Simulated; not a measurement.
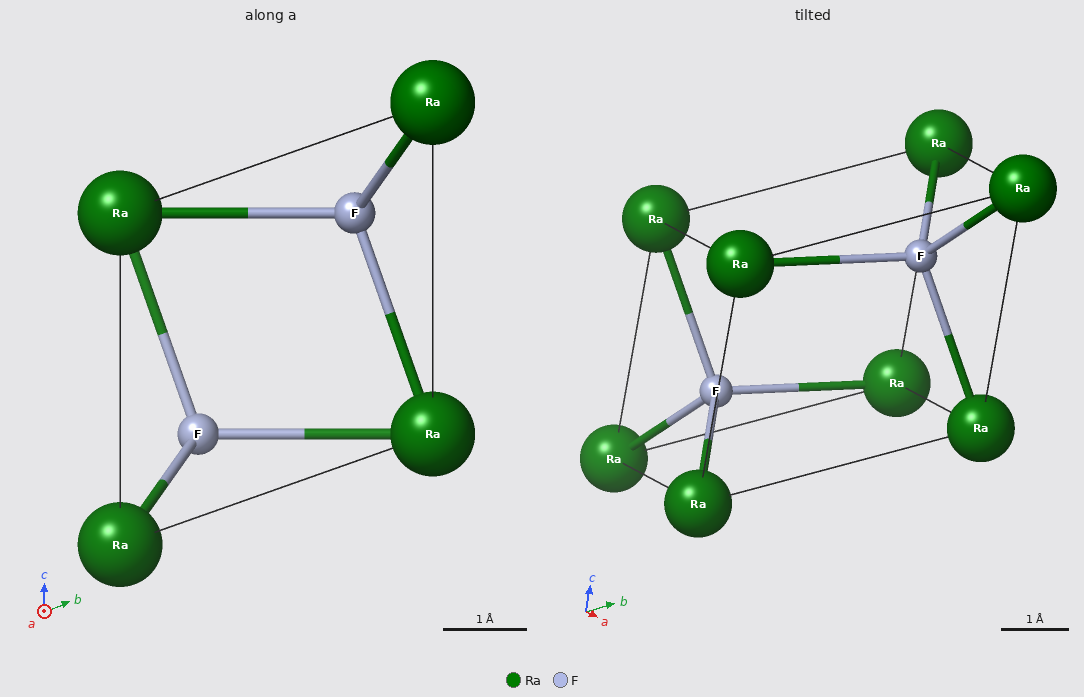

Drawn in the ball-and-stick manner and seen along the a axis and slightly off an axis. Atoms at the boundary of the simulation cell (the box) are drawn once for each face, edge or corner they touch.

This input was run:
```yaml
crystal:
  lattice:
    - [0.0, 3.2771733943, 3.2771733943]
    - [3.2771733943, 0.0, 3.2771733943]
    - [3.2771733943, 3.2771733943, 0.0]
  atoms:
    - { symbol: Ra, position: [0.0, 0.0, 0.0] }
    - { symbol: F, position: [0.25, 0.25, 0.25] }
    - { symbol: F, position: [0.75, 0.75, 0.75] }
basis:
  ecutwfc: 600
  ecutrho_ratio: 5
kpoints:
  mp_grid: { grid: [10, 10, 10] }
hamiltonian:
  xc: pbesol
scf:
  occupations: { method: gaussian, width: 0.05 }
output:
  forces: true
  stress: true
  eigenvalues: true
```
Run as:
```sh
dft run input.yaml --threads 4 --pin off --max-ram 8192MiB --backend cpu --events-out ev --progress --plain --runs-dir out
```

Results below were computed with DFT PBEsol, scalar-relativistic, plane waves, PAW; the settings were 600 eV cutoff, the zone sampled with 10×10×10 points, Gaussian smearing of 0.05 eV, no spin polarisation.

How large a gap does the method give, if there is one?

Answer. An insulator at this level, with a gap of 5.66 eV on the k-mesh (the true edges may lie between mesh points, so the gap can be somewhat smaller).

Which way would the volume go on relaxing?

Answer. The computed pressure is -4.6 GPa (stretched: it would shrink).

The cell started as a structure type known for this compound. Earlier steps of the study may have refined or changed the cell and positions. It was run through an electronic-structure code as a DFT input.

At this level of theory the cell isn't at rest (stretched, at -5 GPa), so its distances can differ from those at equilibrium, the more so the softer the solid.

Run time: a run of the PBEsol single point behind this (3 atoms in its input) took 3.7 s of wall time on 4 threads of Arm Neoverse V1, with a peak memory of 0.56 GiB. The host was shared, and the program was a development build.
